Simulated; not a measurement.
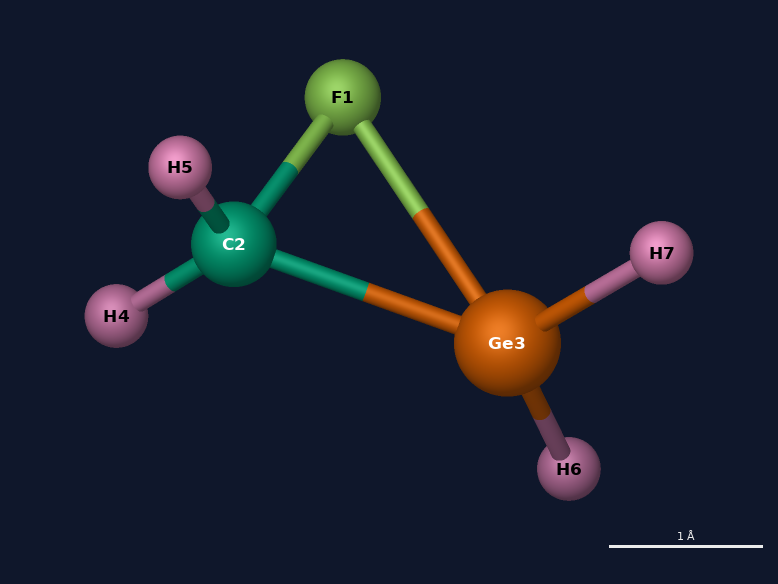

The view is orthographic, and the bar gives the scale. Charge +1, singlet. Computed geometry: PBE0-D4/def2-TZVP optimisation. No frequency run is at hand to confirm it as a minimum.

Give an XYZ file in the frame of the picture: x to the right, y up, z towards the viewer, origin at the mean of the atomic positions.

```xyz
7
CH4FGe
F   -0.20   1.13  -0.69
C   -0.92   0.17   0.15
Ge   0.88  -0.48   0.07
H   -1.69  -0.30  -0.45
H   -1.27   0.67   1.04
H    1.29  -1.31  -1.14
H    1.90   0.11   1.03
```

Run time: the PBE0-D4/def2-TZVP run behind this (7 atoms in its input) took 21 s on 2 threads of Intel Xeon Platinum 8488C. The host was shared, so the time is rough. The program was a development build.
